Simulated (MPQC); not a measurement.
# SiH3F (SiFH3): levels of theory compared

Aim: a comparison of 6 runs (HF/STO-3G, HF/3-21G, HF/6-311+G**, HF/def2-SVPD, B3LYP/6-31G*, MP2/6-31G) of SiH3F (SiFH3). 

The results are computed with MPQC 2.3.1.

3 further runs of the same task are left out: 3 set aside as unsound or not needed.

## Step 1: The molecule

The species is SiH3F (5 atoms), meant as a singlet with charge 0. SMILES: `[H][Si]([H])([H])F`. The shape is that of a GFN2-xTB optimisation.

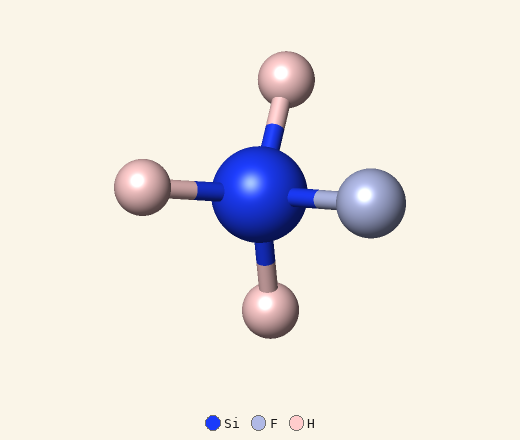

Viewed from a chosen angle; silicon blue, fluorine light blue, hydrogen pink.

## Step 2: Energy and forces at HF/STO-3G (run 1)

job.in

```
% emacs should use -*- KeyVal -*- mode
molecule<Molecule>: (
  symmetry = c1
  unit = angstrom
  { atoms geometry } = {
    Si [ -0.000700     0.001210    -0.093590 ]
    F  [ 0.010860    -0.019140     1.511980 ]
    H  [ 1.400270     0.011030    -0.482220 ]
    H  [ -0.709280     1.218920    -0.453380 ]
    H  [ -0.701150    -1.212020    -0.482790 ]
  }
)
basis<GaussianBasisSet>: (
  name = "STO-3G"
  molecule = $:molecule
  basisdir = "."
  puream = yes
)
mpqc: (
  checkpoint = no
  savestate = no
  restart = no
  do_energy = yes
  do_gradient = yes
  optimize = no
  mole<CLHF>: (
    molecule = $:molecule
    basis = $:basis
    total_charge = 0
    memory = 1000000000
    print_evals = yes
    print_npa = yes
    maxiter = 120
    value_accuracy = 1e-08
    guess_wavefunction<CLHF>: (
      molecule = $:molecule
      total_charge = 0
      memory = 1000000000
      value_accuracy = 1e-3
      basis<GaussianBasisSet>: (
        name = "3-21G"
        molecule = $:molecule
      )
    )
  )
)
```

The basis set STO-3G is read from a file made from the Basis Set Exchange's data (not shown).

Launch:

```
$ mpqc job.in > job.out
```

Output:

```text
MPQC: Massively Parallel Quantum Chemistry
[...]
      CLSCF::init: total charge = 0
[...]
      nbasis = 28
[...]
      iter     1 energy = -386.1320798423 delta = 2.77041e-01
[...]
  LUMO is    14   A =   0.471371
  total scf energy = -385.3864323218
[...]
Value of the MolecularEnergy: -385.3864323218
  Gradient of the MolecularEnergy:
      1    0.0000514034
      2   -0.0000581647
      3    0.0031486237
      4   -0.0001016102
      5    0.0001972997
      6   -0.0200214833
      7    0.0185558226
      8    0.0000157377
      9    0.0055445138
     10   -0.0093104443
     11    0.0160008126
     12    0.0058099026
[...]
      symmetry = c1
[...]
```

It took 0.16 s on 1 thread of Arm Neoverse V2, shared host.

## Step 3: Energy and forces at HF/3-21G (run 2)

Changes to job.in since step 2:

```diff
@@ -5,7 +5,7 @@
   { atoms geometry } = {
-    Si [ -0.000700     0.001210    -0.093590 ]
-    F  [ 0.010860    -0.019140     1.511980 ]
-    H  [ 1.400270     0.011030    -0.482220 ]
-    H  [ -0.709280     1.218920    -0.453380 ]
-    H  [ -0.701150    -1.212020    -0.482790 ]
+    Si [ -0.000700       0.001210      -0.093590 ]
+    F  [ 0.010860      -0.019140       1.511980 ]
+    H  [ 1.400270       0.011030      -0.482220 ]
+    H  [ -0.709280       1.218920      -0.453380 ]
+    H  [ -0.701150      -1.212020      -0.482790 ]
   }
@@ -13,3 +13,3 @@
 basis<GaussianBasisSet>: (
-  name = "STO-3G"
+  name = "3-21G"
   molecule = $:molecule
@@ -40,3 +40,3 @@
       basis<GaussianBasisSet>: (
-        name = "3-21G"
+        name = "STO-2G"
         molecule = $:molecule
```

The basis set 3-21G is read from a file made from the Basis Set Exchange's data (not shown).

Launch:

```
$ mpqc -o job.out job.in
```

Output:

```text
MPQC: Massively Parallel Quantum Chemistry
[...]
      CLSCF::init: total charge = 0
[...]
      nbasis = 17
[...]
      iter     1 energy = -373.8483018344 delta = 5.42753e-01
[...]
  LUMO is    14   A =   0.140254
  total scf energy = -388.0697485553
[...]
Value of the MolecularEnergy: -388.0697485553
  Gradient of the MolecularEnergy:
      1   -0.0000167682
      2    0.0000565344
      3   -0.0050917009
      4   -0.0001833282
      5    0.0003395559
      6   -0.0307265287
      7   -0.0071952434
      8   -0.0001642365
      9    0.0120264994
     10    0.0037134958
     11   -0.0063805598
     12    0.0117785915
[...]
      symmetry = c1
[...]
```

It took 0.26 s on 1 thread of Arm Neoverse V2, shared host.

Runs 3 to 4 aren't shown in full; the table further down has their settings and results.

## Step 4: Energy and forces at B3LYP/6-31G(d) (spherical functions) (run 5)

input.in

```
% emacs should use -*- KeyVal -*- mode
molecule<Molecule>: (
    symmetry = c1
    unit = bohr
    { atoms geometry } = {
        Si [ -0.00132281     0.00228657    -0.17685947 ]
        F  [ 0.02052243    -0.03616936     2.85722811 ]
        H  [ 2.64612680     0.02084368    -0.91126373 ]
        H  [ -1.34034495     2.30342497    -0.85676403 ]
        H  [ -1.32498147    -2.29038586    -0.91234088 ]
    }
)
basis<GaussianBasisSet>: (
    name = "6-31G*"
    molecule = $:molecule
    basisdir = "."
    puream = yes
)
mpqc: (
    checkpoint = no
    savestate = no
    restart = no
    do_energy = yes
    do_gradient = yes
    optimize = no
    mole<CLKS>: (
        molecule = $:molecule
        basis = $:basis
        total_charge = 0
        memory = 1000000000
        print_evals = yes
        print_npa = yes
        maxiter = 120
        value_accuracy = 1e-08
        functional<StdDenFunctional>: ( name = "B3LYP" )
        integrator<RadialAngularIntegrator>: ( grid = xfine )
        guess_wavefunction<CLHF>: (
            molecule = $:molecule
            total_charge = 0
            memory = 1000000000
            value_accuracy = 1e-3
            basis<GaussianBasisSet>: (
                name = "STO-3G"
                molecule = $:molecule
            )
        )
    )
)
```

The basis set 6-31G* is read from a file made from the Basis Set Exchange's data (not shown).

Launch:

```
$ mpqc input.in > input.out
```

Output:

```text
MPQC: Massively Parallel Quantum Chemistry
[...]
      CLSCF::init: total charge = 0
[...]
      nbasis = 17
[...]
      iter     1 energy = -384.8190300255 delta = 5.46681e-01
[...]
  Integrated electron density error = 0.000697977265
  iter     1 energy = -390.8686577513 delta = 2.18701e-01
  Integrated electron density error = -0.000461341588
  iter     2 energy = -390.9173854507 delta = 5.28058e-02
[...]
  Integrated electron density error = -0.000001395882
  iter     8 energy = -391.1742386599 delta = 5.29918e-06
  Integrated electron density error = -0.000001395640
  iter     9 energy = -391.1742386619 delta = 1.56874e-06
  Integrated electron density error = -0.000001395640
  iter    10 energy = -391.1742386619 delta = 1.72864e-07
[...]
  LUMO is    14   A =  -0.000007
  total scf energy = -391.1742386619
[...]
  Integrated electron density error = -0.000001400442
  Total Gradient:
[...]
Value of the MolecularEnergy: -391.1742386619
  Gradient of the MolecularEnergy:
      1   -0.0001266898
      2    0.0002496056
      3   -0.0204121686
      4   -0.0000514782
      5    0.0001058232
      6   -0.0116999855
      7   -0.0096792960
      8   -0.0001588602
      9    0.0108026228
     10    0.0049523756
     11   -0.0085092927
     12    0.0105174894
[...]
        symmetry = c1
[...]
```

It took 8.1 s on 1 thread of Arm Neoverse V2, shared host.

## Step 5: Energy and forces at MP2/6-31G (run 6)

mol.in

```
% FH3Si
molecule<Molecule>: (
   symmetry = c1
   unit = angstrom
   { atoms geometry } = {
      Si [ -0.000700     0.001210    -0.093590 ]
      F  [ 0.010860    -0.019140     1.511980 ]
      H  [ 1.400270     0.011030    -0.482220 ]
      H  [ -0.709280     1.218920    -0.453380 ]
      H  [ -0.701150    -1.212020    -0.482790 ]
   }
)
basis<GaussianBasisSet>: (
   name = "6-31G"
   molecule = $:molecule
   basisdir = "."
   puream = yes
)
mpqc: (
   checkpoint = no
   savestate = no
   restart = no
   do_energy = yes
   do_gradient = yes
   optimize = no
   mole<MBPT2>: (
      molecule = $:molecule
      basis = $:basis
      memory = 1000000000
      method = mp
      nfzc = 6
      reference<CLHF>: (
         molecule = $:molecule
         basis = $:basis
         total_charge = 0
         memory = 1000000000
         print_evals = yes
         maxiter = 120
         value_accuracy = 1e-08
         guess_wavefunction<CLHF>: (
            molecule = $:molecule
            total_charge = 0
            memory = 1000000000
            value_accuracy = 1e-3
            basis<GaussianBasisSet>: (
               name = "MINI (Huzinaga)"
               molecule = $:molecule
            )
         )
      )
   )
)
```

The basis set 6-31G is read from a file made from the Basis Set Exchange's data (not shown).

Launch:

```
$ mpqc mol.in > mol.out
```

Output:

```text
MPQC: Massively Parallel Quantum Chemistry
[...]
      CLSCF::init: total charge = 0
[...]
      nbasis = 17
[...]
      iter     1 energy = -387.5082384633 delta = 5.34240e-01
[...]
  LUMO is    14   A =   0.114677
  total scf energy = -390.0548683029
[...]
  MP2 correlation energy [au]:         -0.177606025565
  MP2 energy [au]:                   -390.232474328456
[...]
Value of the MolecularEnergy: -390.2324743285
  Gradient of the MolecularEnergy:
      1    0.0003174809
      2   -0.0005291399
      3    0.0407544433
      4   -0.0005248730
      5    0.0009385990
      6   -0.0774695225
      7   -0.0152261333
      8   -0.0001974714
      9    0.0123754190
     10    0.0077559671
     11   -0.0133271731
     12    0.0119730877
[...]
        symmetry = c1
[...]
```

It took 1.5 s on 1 thread of Arm Neoverse V2, shared host.

## Step 6: All runs side by side

```csv
run,level,starting guess,integration grid,energy (Eh),HOMO energy (eV),LUMO energy (eV),HOMO–LUMO gap (eV),wall time
1,HF/STO-3G,3-21G,–,-385.386432,-10.37,12.83,23.19,0.16 s
2,HF/3-21G,STO-2G,–,-388.069749,-13.38,3.82,17.20,0.26 s
3,HF/6-311+G**,STO-2G,–,-390.201932,-13.60,1.51,15.11,9.9 s
4,HF/def2-SVPD,huckel STO-3G,–,-390.000421,-13.55,2.37,15.93,6.9 s
5,B3LYP/6-31G* (spherical functions),STO-3G,xfine,-391.174239,-9.38,0.00,9.38,8.1 s
6,MP2/6-31G,MINI (Huzinaga),–,-390.232474,-13.56,3.12,16.68,1.5 s
```

## Step 7: Outcome

```
                                          quantity          value
                               run 6: total energy  -390.23247 Eh
        run 6: HOMO energy (Hartree–Fock orbitals)      -13.56 eV
        run 6: LUMO energy (Hartree–Fock orbitals)        3.12 eV
      run 6: HOMO–LUMO gap (Hartree–Fock orbitals)       16.68 eV
run 6: correlation energy (6 core orbitals frozen)     -177.6 mEh
                   run 6: largest force on an atom     3.984 eV/Å
```

In words: Over runs 1, 2, 3, 4, 5 the HOMO–LUMO gap runs from 9.38 eV (B3LYP/6-31G*) to 23.19 eV (HF/STO-3G). The two ends differ in method and basis. In run 1 the basis is minimal, so the values are rough. All runs together took 27 s, the longest 9.9 s.
